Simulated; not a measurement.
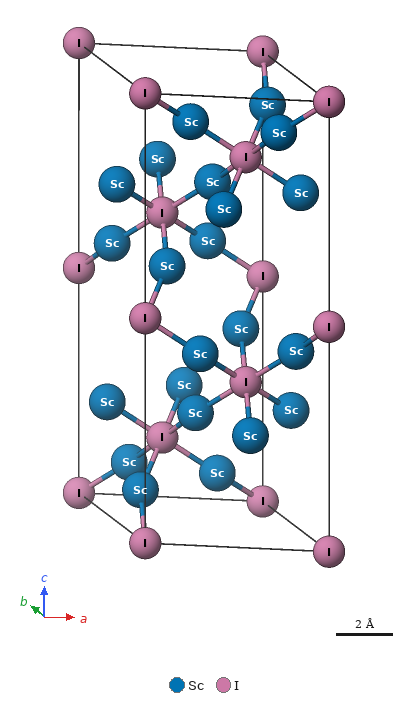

Figure 1. The input geometry (ball-and-stick view of the cell 3 times as large as that of the calculation, set on its symmetry axes, seen at an oblique angle). Near neighbours in the crystal (not all of them lie inside the picture): Sc has 2 I at 2.44 Å; I has 6 Sc at 2.44 Å.

# Geometry relaxation, with input and output: Sc3I (part 1 of 2)

The run: geometry relaxation of Sc3I (R-3c, 8 atoms in the cell). Method and program: DFT PBE, scalar-relativistic, plane waves, PAW, no spin polarisation.

The structure was made by swapping elements on the sites of another compound; it need not be a known phase. It belongs to a series of runs on one base structure; here: anti-AlF3 type (R-3c, No. 167).

### What the program printed
```
Engine: dft, x86_64-unknown-linux-gnu
Pseudopotentials: kind: paw
Pseudopotential: Sc, paw, valence charge 11, recommended cutoff 420 eV (normal), Sc.paw
Pseudopotential: I, paw, valence charge 17, recommended cutoff 420 eV (normal), I.paw
Functional definition: PBE
  parameter kappa = 0.804
  parameter beta = 0.06672455060314922
  exchange = pbe_x(kappa = kappa, mu = beta*pi^2/3)
  correlation = pbe_c(beta = beta)
Crystal: 8 atoms, lattice volume = 219.574 Å³
Basis set: ecut = 420 eV, 4333 PW (Γ), exchange–correlation on 96×96×96 points (8 copies of the dense FFT grid, shifted against one another)
Bands: 60, of which v1, the nominal top of the filled ones, is band 50 counted from 1 (49 counted from 0)
Symmetry: 12 space group operations
Space group: R-3c (ITA 167), of the structure as read, at distance tolerance 6.0e-5 Å
k-points: 6 of 27
Non-local potential: Sc, projectors of the file, l = 0: 3, l = 1: 2, l = 2: 3, l = 3: 1
Non-local potential: I, projectors of the file, l = 0: 2, l = 1: 2, l = 2: 2, l = 3: 2
PAW form: soft (Blöchl's): semilocal exchange-correlation on the pseudo side does not see the compensation charge
PAW one-centre angular grid: Sc, 590 points (default); XC on 64 Gauss nodes
PAW one-centre angular grid: I, 590 points (default); XC on 64 Gauss nodes
Initial density: superposition of atomic densities (neutral atoms: chi_scale 0, normalization atom), corrected by the library's trained network
Initial wavefunctions: pseudopotential atomic-orbital guess
Functional: x = pbe(κ = 0.804, μ = 0.2195149727645171), c = pbe(β = 0.06672455060314922)
SCF iter   1: F=—  HF=-27830.780951 eV  |F-HF|=—  |Δ(HF+E_count)|=         —  Δρ=1.07e-2  dr2=4.91e-1  ethr=1.77e-3  ⟨swp⟩=9.5  Hψ=1712  notcnv=0
preconditioner: auto → LDOS  [metal: Δε(μ)=0.051 eV  Ē_g=4.297 eV  σ=0.100 eV  W_gap=0.28  n_scr=58 (ndim 8)  ℏωp=13.3 eV  f_vac=0.013  D(μ)=11.46/eV (n_scr^D=112)  β→1.0]
SCF iter   2: F=—  HF=-27830.660874 eV  |F-HF|=—  |Δ(HF+E_count)|=   1.20e-1  Δρ=5.77e-3  dr2=5.23e-2  ethr=4.91e-4  ⟨swp⟩=4.0  Hψ=819  notcnv=0  defer=12
preconditioner: auto → Kerker (q_TF=auto, 2.393 Å⁻¹)  [metal: Δε(μ)=0.041 eV  Ē_g=4.242 eV  σ=0.100 eV  W_gap=0.23  n_scr=58 (ndim 8)  ℏωp=13.3 eV  f_vac=0.008  D(μ)=12.12/eV (n_scr^D=112)  β→0.5]
SCF iter   3: F=—  HF=-27830.648118 eV  |F-HF|=—  |Δ(HF+E_count)|=   1.28e-2  Δρ=1.52e-3  dr2=7.89e-3  ethr=5.23e-5  ⟨swp⟩=2.0  Hψ=664  notcnv=0  defer=12
SCF iter   4: F=—  HF=-27830.647529 eV  |F-HF|=—  |Δ(HF+E_count)|=   5.89e-4  Δρ=5.75e-4  dr2=9.76e-4  ethr=7.89e-6  ⟨swp⟩=2.0  Hψ=432  notcnv=0  defer=12
SCF iter   5: F=—  HF=-27830.647603 eV  |F-HF|=—  |Δ(HF+E_count)|=   7.45e-5  Δρ=1.38e-4  dr2=5.03e-5  ethr=9.76e-7  ⟨swp⟩=2.0  Hψ=514  notcnv=0  defer=12
SCF iter   6: F=—  HF=-27830.647483 eV  |F-HF|=—  |Δ(HF+E_count)|=   1.20e-4  Δρ=2.97e-5  dr2=1.93e-6  ethr=5.03e-8  ⟨swp⟩=2.3  Hψ=578  notcnv=0  defer=12
SCF iter   7: F=—  HF=-27830.647484 eV  |F-HF|=—  |Δ(HF+E_count)|=   6.35e-7  Δρ=8.33e-6  dr2=1.12e-7  ethr=1.93e-9  ⟨swp⟩=2.2  Hψ=558  notcnv=0  defer=12
SCF iter   8: F=-27830.647484 eV  HF=-27830.647484 eV  |F-HF|=1.74e-9  |Δ(HF+E_count)|=   4.11e-8  Δρ=2.25e-6  dr2=1.22e-8  ethr=1.00e-10  ⟨swp⟩=14.0  Hψ=1597  notcnv=0
SCF 1 converged in 8 iterations: F = -27830.647484 eV  dr2 = 1.22e-8
  greatest PAW one-centre occupation: 0.999 electrons in one spin orbital (limit 2), on the I atom at site 7 (counted from 0), in its partial waves of l = 2
relax step   1: F+E_penalty+E_count = -27830.64748358 eV  Δ(F+E_penalty+E_count) = +0.000e0 eV  max|allowed force component| = 2.270e0 eV/Å  Δτ_max = 0.0000 Å  P = +21.119 GPa  Ω = 219.574 Å³  (8 SCF iters, dr2 threshold 1.00e-7 eV, accepted)
Crystal: 8 atoms, lattice volume = 249.458 Å³
Basis set: ecut = 420 eV, 4855 PW (Γ), exchange–correlation on 96×96×96 points (8 copies of the dense FFT grid, shifted against one another)
Initial density: handed on by an earlier stage of this run
Initial wavefunctions: those handed on with the density
iter 1 solved again at ethr=7.61e-4 eV; its pass at ethr=3.10e-3 eV (dr2=7.61e-1 eV) is discarded
SCF iter   1: F=—  HF=-27835.026859 eV  |F-HF|=—  |Δ(HF+E_count)|=         —  Δρ=1.45e-2  dr2=7.62e-1  ethr=7.61e-4  ⟨swp⟩=1.3  Hψ=2252  notcnv=0
preconditioner: auto → Kerker (q_TF=auto, 2.343 Å⁻¹)  [metal: Δε(μ)=0.023 eV  Ē_g=4.006 eV  σ=0.100 eV  W_gap=0.13  n_scr=58 (ndim 8)  ℏωp=12.4 eV  f_vac=0.003  D(μ)=10.03/eV (n_scr^D=70)]
SCF iter   2: F=—  HF=-27834.860265 eV  |F-HF|=—  |Δ(HF+E_count)|=   1.67e-1  Δρ=6.68e-3  dr2=2.26e-1  ethr=7.61e-4  ⟨swp⟩=3.0  Hψ=490  notcnv=0
SCF iter   3: F=—  HF=-27834.804827 eV  |F-HF|=—  |Δ(HF+E_count)|=   5.54e-2  Δρ=1.62e-3  dr2=2.18e-2  ethr=2.26e-4  ⟨swp⟩=3.0  Hψ=618  notcnv=0
SCF iter   4: F=—  HF=-27834.799547 eV  |F-HF|=—  |Δ(HF+E_count)|=   5.28e-3  Δρ=4.15e-4  dr2=1.21e-3  ethr=2.18e-5  ⟨swp⟩=2.0  Hψ=427  notcnv=0
SCF iter   5: F=—  HF=-27834.799356 eV  |F-HF|=—  |Δ(HF+E_count)|=   1.91e-4  Δρ=1.30e-4  dr2=1.00e-4  ethr=1.21e-6  ⟨swp⟩=2.0  Hψ=497  notcnv=0
SCF iter   6: F=—  HF=-27834.799215 eV  |F-HF|=—  |Δ(HF+E_count)|=   1.41e-4  Δρ=5.53e-5  dr2=2.15e-5  ethr=1.00e-7  ⟨swp⟩=2.0  Hψ=549  notcnv=0
SCF iter   7: F=—  HF=-27834.799215 eV  |F-HF|=—  |Δ(HF+E_count)|=   3.86e-8  Δρ=1.87e-5  dr2=1.28e-6  ethr=2.15e-8  ⟨swp⟩=2.0  Hψ=401  notcnv=0
SCF iter   8: F=-27834.799216 eV  HF=-27834.799216 eV  |F-HF|=6.81e-8  |Δ(HF+E_count)|=   5.98e-7  Δρ=6.50e-6  dr2=1.36e-7  ethr=8.00e-10  ⟨swp⟩=12.0  Hψ=1834  notcnv=0
SCF 2 converged in 8 iterations: F = -27834.799216 eV  dr2 = 1.36e-7
  greatest PAW one-centre occupation: 0.999 electrons in one spin orbital (limit 2), on the I atom at site 6 (counted from 0), in its partial waves of l = 2
relax step   2: F+E_penalty+E_count = -27834.79921577 eV  Δ(F+E_penalty+E_count) = -4.152e0 eV  max|allowed force component| = 1.559e0 eV/Å  Δτ_max = 0.1502 Å  P = +5.912 GPa  Ω = 249.458 Å³  energy of the carried Pulay correction = -4.503e-3 eV  (8 SCF iters, dr2 threshold 8.00e-7 eV, accepted)
Crystal: 8 atoms, lattice volume = 254.187 Å³
Basis set: ecut = 420 eV, 4983 PW (Γ), exchange–correlation on 96×96×96 points (8 copies of the dense FFT grid, shifted against one another)
iter 1 solved again at ethr=7.25e-4 eV; its pass at ethr=3.10e-3 eV (dr2=7.25e-1 eV) is discarded
SCF iter   1: F=—  HF=-27836.928648 eV  |F-HF|=—  |Δ(HF+E_count)|=         —  Δρ=1.44e-2  dr2=7.24e-1  ethr=7.25e-4  ⟨swp⟩=1.2  Hψ=2304  notcnv=0
preconditioner: auto → Resta (q_TF=auto, 2.335 Å⁻¹)  ε∞=11.3  [insulator: Δε(μ)=0.153 eV  Ē_g=3.843 eV  σ=0.100 eV  W_gap=0.50  n_scr=58 (ndim 8)  ℏωp=12.3 eV  f_vac=0.000  D(μ)=8.04/eV (n_scr^D=58)  ε∞_Penn≈11.3]
SCF iter   2: F=—  HF=-27836.746670 eV  |F-HF|=—  |Δ(HF+E_count)|=   1.82e-1  Δρ=6.21e-3  dr2=1.80e-1  ethr=7.24e-4  ⟨swp⟩=2.5  Hψ=625  notcnv=0
SCF iter   3: F=—  HF=-27836.700596 eV  |F-HF|=—  |Δ(HF+E_count)|=   4.61e-2  Δρ=1.23e-3  dr2=7.99e-3  ethr=1.80e-4  ⟨swp⟩=2.5  Hψ=627  notcnv=0
SCF iter   4: F=—  HF=-27836.699581 eV  |F-HF|=—  |Δ(HF+E_count)|=   1.02e-3  Δρ=2.95e-4  dr2=2.01e-4  ethr=7.99e-6  ⟨swp⟩=2.5  Hψ=504  notcnv=0
SCF iter   5: F=—  HF=-27836.699481 eV  |F-HF|=—  |Δ(HF+E_count)|=   9.97e-5  Δρ=1.09e-4  dr2=4.02e-5  ethr=2.01e-7  ⟨swp⟩=2.5  Hψ=556  notcnv=0
SCF iter   6: F=—  HF=-27836.699479 eV  |F-HF|=—  |Δ(HF+E_count)|=   2.32e-6  Δρ=2.67e-5  dr2=2.62e-6  ethr=4.02e-8  ⟨swp⟩=2.8  Hψ=635  notcnv=0
SCF iter   7: F=-27836.699479 eV  HF=-27836.699479 eV  |F-HF|=2.30e-8  |Δ(HF+E_count)|=   4.18e-7  Δρ=6.00e-6  dr2=1.47e-7  ethr=8.00e-10  ⟨swp⟩=13.5  Hψ=1818  notcnv=0
SCF 3 converged in 7 iterations: F = -27836.699479 eV  dr2 = 1.47e-7
relax step   3: F+E_penalty+E_count = -27836.69947929 eV  Δ(F+E_penalty+E_count) = -1.900e0 eV  max|allowed force component| = 1.313e0 eV/Å  Δτ_max = 0.1970 Å  P = +1.114 GPa  Ω = 254.187 Å³  energy of the carried Pulay correction = -5.134e-3 eV  (7 SCF iters, dr2 threshold 8.00e-7 eV, accepted)
Crystal: 8 atoms, lattice volume = 250.859 Å³
Basis set: ecut = 420 eV, 4905 PW (Γ), exchange–correlation on 96×96×96 points (8 copies of the dense FFT grid, shifted against one another)
iter 1 solved again at ethr=7.42e-4 eV; its pass at ethr=3.10e-3 eV (dr2=7.42e-1 eV) is discarded
SCF iter   1: F=—  HF=-27838.425210 eV  |F-HF|=—  |Δ(HF+E_count)|=         —  Δρ=1.29e-2  dr2=7.40e-1  ethr=7.42e-4  ⟨swp⟩=1.2  Hψ=2261  notcnv=0
preconditioner: auto → Kerker (q_TF=auto, 2.341 Å⁻¹)  [metal: Δε(μ)=0.087 eV  Ē_g=3.778 eV  σ=0.100 eV  W_gap=0.46  n_scr=58 (ndim 8)  ℏωp=12.4 eV  f_vac=0.000  D(μ)=7.18/eV (n_scr^D=58)]
SCF iter   2: F=—  HF=-27838.264195 eV  |F-HF|=—  |Δ(HF+E_count)|=   1.61e-1  Δρ=6.57e-3  dr2=2.91e-1  ethr=7.40e-4  ⟨swp⟩=2.7  Hψ=424  notcnv=0
SCF iter   3: F=—  HF=-27838.190183 eV  |F-HF|=—  |Δ(HF+E_count)|=   7.40e-2  Δρ=1.28e-3  dr2=1.17e-2  ethr=2.91e-4  ⟨swp⟩=2.5  Hψ=627  notcnv=0
SCF iter   4: F=—  HF=-27838.187289 eV  |F-HF|=—  |Δ(HF+E_count)|=   2.89e-3  Δρ=3.89e-4  dr2=1.11e-3  ethr=1.17e-5  ⟨swp⟩=2.2  Hψ=499  notcnv=0  defer=1
SCF iter   5: F=—  HF=-27838.187056 eV  |F-HF|=—  |Δ(HF+E_count)|=   2.33e-4  Δρ=1.23e-4  dr2=5.57e-5  ethr=1.11e-6  ⟨swp⟩=3.2  Hψ=596  notcnv=0  defer=1
SCF iter   6: F=—  HF=-27838.186922 eV  |F-HF|=—  |Δ(HF+E_count)|=   1.34e-4  Δρ=4.80e-5  dr2=7.86e-6  ethr=5.57e-8  ⟨swp⟩=2.2  Hψ=544  notcnv=0  defer=1
SCF iter   7: F=—  HF=-27838.186921 eV  |F-HF|=—  |Δ(HF+E_count)|=   2.69e-7  Δρ=1.54e-5  dr2=1.27e-6  ethr=7.86e-9  ⟨swp⟩=2.0  Hψ=527  notcnv=0  defer=1
SCF iter   8: F=-27838.186921 eV  HF=-27838.186921 eV  |F-HF|=1.00e-8  |Δ(HF+E_count)|=   1.63e-7  Δρ=4.53e-6  dr2=6.99e-8  ethr=8.00e-10  ⟨swp⟩=14.0  Hψ=1783  notcnv=0
SCF 4 converged in 8 iterations: F = -27838.186921 eV  dr2 = 6.99e-8
relax step   4: F+E_penalty+E_count = -27838.18692127 eV  Δ(F+E_penalty+E_count) = -1.487e0 eV  max|allowed force component| = 1.092e0 eV/Å  Δτ_max = 0.1933 Å  P = -1.458 GPa  Ω = 250.859 Å³  energy of the carried Pulay correction = -4.692e-3 eV  (8 SCF iters, dr2 threshold 8.00e-7 eV, accepted)
Crystal: 8 atoms, lattice volume = 241.261 Å³
Basis set: ecut = 420 eV, 4705 PW (Γ), exchange–correlation on 96×96×96 points (8 copies of the dense FFT grid, shifted against one another)
iter 1 solved again at ethr=9.56e-4 eV; its pass at ethr=3.10e-3 eV (dr2=9.56e-1 eV) is discarded
SCF iter   1: F=—  HF=-27839.756624 eV  |F-HF|=—  |Δ(HF+E_count)|=         —  Δρ=1.24e-2  dr2=9.55e-1  ethr=9.56e-4  ⟨swp⟩=1.2  Hψ=2292  notcnv=0
preconditioner: auto → Kerker (q_TF=auto, 2.356 Å⁻¹)  [metal: Δε(μ)=0.086 eV  Ē_g=3.710 eV  σ=0.100 eV  W_gap=0.44  n_scr=58 (ndim 8)  ℏωp=12.7 eV  f_vac=0.000  D(μ)=6.87/eV (n_scr^D=58)]
SCF iter   2: F=—  HF=-27839.572301 eV  |F-HF|=—  |Δ(HF+E_count)|=   1.84e-1  Δρ=6.81e-3  dr2=4.07e-1  ethr=9.55e-4  ⟨swp⟩=2.7  Hψ=424  notcnv=0
SCF iter   3: F=—  HF=-27839.464637 eV  |F-HF|=—  |Δ(HF+E_count)|=   1.08e-1  Δρ=1.30e-3  dr2=9.86e-3  ethr=4.07e-4  ⟨swp⟩=3.5  Hψ=677  notcnv=0
SCF iter   4: F=—  HF=-27839.462330 eV  |F-HF|=—  |Δ(HF+E_count)|=   2.31e-3  Δρ=4.21e-4  dr2=9.38e-4  ethr=9.86e-6  ⟨swp⟩=2.0  Hψ=473  notcnv=0
SCF iter   5: F=—  HF=-27839.462185 eV  |F-HF|=—  |Δ(HF+E_count)|=   1.45e-4  Δρ=1.32e-4  dr2=5.29e-5  ethr=9.38e-7  ⟨swp⟩=2.5  Hψ=555  notcnv=0
SCF iter   6: F=—  HF=-27839.462039 eV  |F-HF|=—  |Δ(HF+E_count)|=   1.46e-4  Δρ=4.04e-5  dr2=5.32e-6  ethr=5.29e-8  ⟨swp⟩=2.7  Hψ=573  notcnv=0
SCF iter   7: F=-27839.462039 eV  HF=-27839.462039 eV  |F-HF|=1.05e-7  |Δ(HF+E_count)|=   9.48e-8  Δρ=1.10e-5  dr2=4.42e-7  ethr=8.00e-10  ⟨swp⟩=14.7  Hψ=1842  notcnv=0
SCF 5 converged in 7 iterations: F = -27839.462039 eV  dr2 = 4.42e-7
relax step   5: F+E_penalty+E_count = -27839.46203912 eV  Δ(F+E_penalty+E_count) = -1.275e0 eV  max|allowed force component| = 7.767e-1 eV/Å  Δτ_max = 0.1950 Å  P = -2.403 GPa  Ω = 241.261 Å³  energy of the carried Pulay correction = -3.361e-3 eV  (7 SCF iters, dr2 threshold 8.00e-7 eV, accepted)
Crystal: 8 atoms, lattice volume = 227.786 Å³
Basis set: ecut = 420 eV, 4489 PW (Γ), exchange–correlation on 96×96×96 points (8 copies of the dense FFT grid, shifted against one another)
iter 1 solved again at ethr=1.51e-3 eV; its pass at ethr=3.10e-3 eV (dr2=1.51e0 eV) is discarded
SCF iter   1: F=—  HF=-27840.636972 eV  |F-HF|=—  |Δ(HF+E_count)|=         —  Δρ=1.38e-2  dr2=1.51e0  ethr=1.51e-3  ⟨swp⟩=1.3  Hψ=2316  notcnv=0
preconditioner: auto → Resta (q_TF=auto, 2.379 Å⁻¹)  ε∞=13.8  [insulator: Δε(μ)=0.167 eV  Ē_g=3.636 eV  σ=0.100 eV  W_gap=0.50  n_scr=58 (ndim 8)  ℏωp=13.0 eV  f_vac=0.000  D(μ)=6.53/eV (n_scr^D=52)  ε∞_Penn≈13.8]
SCF iter   2: F=—  HF=-27840.340983 eV  |F-HF|=—  |Δ(HF+E_count)|=   2.96e-1  Δρ=7.21e-3  dr2=4.97e-1  ethr=1.51e-3  ⟨swp⟩=2.5  Hψ=443  notcnv=0
preconditioner: auto → Kerker (q_TF=auto, 2.379 Å⁻¹)  [metal: Δε(μ)=0.019 eV  Ē_g=3.731 eV  σ=0.100 eV  W_gap=0.11  n_scr=58 (ndim 8)  ℏωp=13.0 eV  f_vac=0.000  D(μ)=6.54/eV (n_scr^D=58)]
SCF iter   3: F=—  HF=-27840.219065 eV  |F-HF|=—  |Δ(HF+E_count)|=   1.22e-1  Δρ=1.12e-3  dr2=3.99e-3  ethr=4.97e-4  ⟨swp⟩=3.0  Hψ=574  notcnv=0  defer=15
SCF iter   4: F=—  HF=-27840.218161 eV  |F-HF|=—  |Δ(HF+E_count)|=   9.04e-4  Δρ=4.47e-4  dr2=8.80e-4  ethr=3.99e-6  ⟨swp⟩=2.8  Hψ=418  notcnv=0  defer=15
SCF iter   5: F=—  HF=-27840.218028 eV  |F-HF|=—  |Δ(HF+E_count)|=   1.33e-4  Δρ=1.14e-4  dr2=4.76e-5  ethr=8.80e-7  ⟨swp⟩=2.2  Hψ=501  notcnv=0  defer=15
SCF iter   6: F=—  HF=-27840.217888 eV  |F-HF|=—  |Δ(HF+E_count)|=   1.40e-4  Δρ=2.92e-5  dr2=2.81e-6  ethr=4.76e-8  ⟨swp⟩=2.0  Hψ=543  notcnv=0  defer=15
SCF iter   7: F=-27840.217888 eV  HF=-27840.217888 eV  |F-HF|=1.38e-7  |Δ(HF+E_count)|=   4.98e-8  Δρ=9.54e-6  dr2=2.70e-7  ethr=8.00e-10  ⟨swp⟩=16.3  Hψ=1788  notcnv=0
SCF 6 converged in 7 iterations: F = -27840.217888 eV  dr2 = 2.70e-7
relax step   6: F+E_penalty+E_count = -27840.21788813 eV  Δ(F+E_penalty+E_count) = -7.558e-1 eV  max|allowed force component| = 1.271e-1 eV/Å  Δτ_max = 0.1924 Å  P = -1.341 GPa  Ω = 227.786 Å³  energy of the carried Pulay correction = -1.335e-3 eV  (7 SCF iters, dr2 threshold 8.00e-7 eV, accepted)
Crystal: 8 atoms, lattice volume = 222.453 Å³
Basis set: ecut = 420 eV, 4387 PW (Γ), exchange–correlation on 96×96×96 points (8 copies of the dense FFT grid, shifted against one another)
iter 1 solved again at ethr=1.99e-4 eV; its pass at ethr=3.10e-3 eV (dr2=1.99e-1 eV) is discarded
SCF iter   1: F=—  HF=-27840.314000 eV  |F-HF|=—  |Δ(HF+E_count)|=         —  Δρ=4.96e-3  dr2=1.99e-1  ethr=1.99e-4  ⟨swp⟩=1.5  Hψ=2031  notcnv=0
preconditioner: auto → Kerker (q_TF=auto, 2.388 Å⁻¹)  [metal: Δε(μ)=0.099 eV  Ē_g=3.764 eV  σ=0.100 eV  W_gap=0.47  n_scr=58 (ndim 8)  ℏωp=13.2 eV  f_vac=0.000  D(μ)=4.92/eV (n_scr^D=26)]
SCF iter   2: F=—  HF=-27840.281615 eV  |F-HF|=—  |Δ(HF+E_count)|=   3.24e-2  Δρ=2.94e-3  dr2=8.13e-2  ethr=1.99e-4  ⟨swp⟩=1.3  Hψ=372  notcnv=0
SCF iter   3: F=—  HF=-27840.260886 eV  |F-HF|=—  |Δ(HF+E_count)|=   2.07e-2  Δρ=5.13e-4  dr2=1.12e-3  ethr=8.13e-5  ⟨swp⟩=2.0  Hψ=468  notcnv=0
SCF iter   4: F=—  HF=-27840.260596 eV  |F-HF|=—  |Δ(HF+E_count)|=   2.90e-4  Δρ=2.07e-4  dr2=1.79e-4  ethr=1.12e-6  ⟨swp⟩=2.7  Hψ=498  notcnv=0
SCF iter   5: F=—  HF=-27840.260435 eV  |F-HF|=—  |Δ(HF+E_count)|=   1.61e-4  Δρ=4.34e-5  dr2=6.80e-6  ethr=1.79e-7  ⟨swp⟩=2.0  Hψ=526  notcnv=0
SCF iter   6: F=-27840.260435 eV  HF=-27840.260435 eV  |F-HF|=1.12e-7  |Δ(HF+E_count)|=   2.71e-7  Δρ=1.26e-5  dr2=3.64e-7  ethr=8.00e-10  ⟨swp⟩=12.0  Hψ=1742  notcnv=0
SCF 7 converged in 6 iterations: F = -27840.260435 eV  dr2 = 3.64e-7
relax step   7: F+E_penalty+E_count = -27840.26043538 eV  Δ(F+E_penalty+E_count) = -4.255e-2 eV  max|allowed force component| = 1.912e-1 eV/Å  Δτ_max = 0.0618 Å  P = -0.395 GPa  Ω = 222.453 Å³  energy of the carried Pulay correction = -4.775e-4 eV  (6 SCF iters, dr2 threshold 8.00e-7 eV, accepted)
Crystal: 8 atoms, lattice volume = 221.556 Å³
Basis set: ecut = 420 eV, 4339 PW (Γ), exchange–correlation on 96×96×96 points (8 copies of the dense FFT grid, shifted against one another)
iter 1 solved again at ethr=3.17e-5 eV; its pass at ethr=3.10e-3 eV (dr2=3.17e-2 eV) is discarded
SCF iter   1: F=—  HF=-27840.295467 eV  |F-HF|=—  |Δ(HF+E_count)|=         —  Δρ=2.32e-3  dr2=3.19e-2  ethr=3.17e-5  ⟨swp⟩=2.2  Hψ=2013  notcnv=0
preconditioner: auto → Kerker (q_TF=auto, 2.390 Å⁻¹)  [metal: Δε(μ)=0.086 eV  Ē_g=3.866 eV  σ=0.100 eV  W_gap=0.40  n_scr=58 (ndim 8)  ℏωp=13.2 eV  f_vac=0.000  D(μ)=4.51/eV (n_scr^D=26)]
SCF iter   2: F=—  HF=-27840.289867 eV  |F-HF|=—  |Δ(HF+E_count)|=   5.60e-3  Δρ=1.39e-3  dr2=1.29e-2  ethr=3.17e-5  ⟨swp⟩=1.3  Hψ=362  notcnv=0
SCF iter   3: F=—  HF=-27840.286341 eV  |F-HF|=—  |Δ(HF+E_count)|=   3.53e-3  Δρ=1.78e-4  dr2=1.09e-4  ethr=1.29e-5  ⟨swp⟩=2.0  Hψ=408  notcnv=0
SCF iter   4: F=—  HF=-27840.286184 eV  |F-HF|=—  |Δ(HF+E_count)|=   1.57e-4  Δρ=5.93e-5  dr2=1.88e-5  ethr=1.09e-7  ⟨swp⟩=2.7  Hψ=586  notcnv=0
SCF iter   5: F=—  HF=-27840.286181 eV  |F-HF|=—  |Δ(HF+E_count)|=   3.70e-6  Δρ=1.72e-5  dr2=1.23e-6  ethr=1.88e-8  ⟨swp⟩=2.0  Hψ=418  notcnv=0
SCF iter   6: F=-27840.286181 eV  HF=-27840.286181 eV  |F-HF|=6.13e-8  |Δ(HF+E_count)|=   1.57e-8  Δρ=5.75e-6  dr2=1.49e-7  ethr=8.00e-10  ⟨swp⟩=10.5  Hψ=1663  notcnv=0
SCF 8 converged in 6 iterations: F = -27840.286181 eV  dr2 = 1.49e-7
relax step   8: F+E_penalty+E_count = -27840.28618059 eV  Δ(F+E_penalty+E_count) = -2.575e-2 eV  max|allowed force component| = 1.973e-4 eV/Å  Δτ_max = 0.0245 Å  P = -0.243 GPa  Ω = 221.556 Å³  energy of the carried Pulay correction = -3.298e-4 eV  (6 SCF iters, dr2 threshold 8.00e-7 eV, accepted)
Initial wavefunctions: pseudopotential atomic-orbital guess (no wavefunctions were taken with the density)
iter 1 solved again at ethr=1.61e-7 eV; its pass at ethr=3.10e-3 eV (dr2=1.61e-4 eV) is discarded
SCF iter   1: F=—  HF=-27840.285953 eV  |F-HF|=—  |Δ(HF+E_count)|=         —  Δρ=2.22e-4  dr2=2.50e-6  ethr=1.61e-7  ⟨swp⟩=5.5  Hψ=2713  notcnv=0
preconditioner: auto → Kerker (q_TF=auto, 2.390 Å⁻¹)  [metal: Δε(μ)=0.092 eV  Ē_g=3.855 eV  σ=0.100 eV  W_gap=0.42  n_scr=58 (ndim 8)  ℏωp=13.2 eV  f_vac=0.000  D(μ)=4.49/eV (n_scr^D=26)]
SCF iter   2: F=—  HF=-27840.286288 eV  |F-HF|=—  |Δ(HF+E_count)|=   3.35e-4  Δρ=1.12e-4  dr2=6.60e-7  ethr=2.50e-9  ⟨swp⟩=2.2  Hψ=562  notcnv=0
SCF iter   3: F=—  HF=-27840.286446 eV  |F-HF|=—  |Δ(HF+E_count)|=   1.59e-4  Δρ=1.63e-6  dr2=1.08e-8  ethr=6.60e-10  ⟨swp⟩=1.5  Hψ=373  notcnv=0
iter 4 did not close the SCF: its close was put off for the readings that it lacked (scf_convergence_deferred on its scf_iter line)
SCF iter   4: F=-27840.286446 eV  HF=-27840.286446 eV  |F-HF|=3.30e-9  |Δ(HF+E_count)|=  6.55e-11  Δρ=1.03e-6  dr2=2.52e-9  ethr=1.08e-11  ⟨swp⟩=2.8  Hψ=606  notcnv=0
iter 5 did not close the SCF: its close was put off for the readings that it lacked (scf_convergence_deferred on its scf_iter line)
SCF iter   5: F=-27840.286446 eV  HF=-27840.286446 eV  |F-HF|=2.51e-10  |Δ(HF+E_count)|=   3.80e-9  Δρ=3.87e-7  dr2=3.78e-10  ethr=2.52e-12  ⟨swp⟩=2.0  Hψ=624  notcnv=0
SCF iter   6: F=-27840.286446 eV  HF=-27840.286446 eV  |F-HF|=1.82e-11  |Δ(HF+E_count)|=  1.38e-10  Δρ=1.20e-7  dr2=3.69e-11  ethr=1.00e-12  ⟨swp⟩=4.7  Hψ=1298  notcnv=0
SCF 9 converged in 6 iterations: F = -27840.286446 eV  dr2 = 3.69e-11
relax step   9: F+E_penalty+E_count = -27840.28644648 eV  Δ(F+E_penalty+E_count) = -2.659e-4 eV  max|allowed force component| = 3.146e-4 eV/Å  Δτ_max = 0.0000 Å  P = -0.248 GPa  Ω = 221.556 Å³  stress off target by 2.70e-1 GPa  SCF on the basis re-selected at this cell (its energy is not comparable with the rows above)  (6 SCF iters)
```

The PBE cell relaxation behind this (8 atoms in its input) needed 41 s on one thread of Intel Xeon 6975P-C (Granite Rapids), with a peak memory of 0.54 GiB. Command: `dft run input.yaml --threads 1 --pin off --max-ram 2560MiB --backend cpu --events-out ev --progress --plain --runs-dir out`. The host was shared with other jobs. The program was a development build.
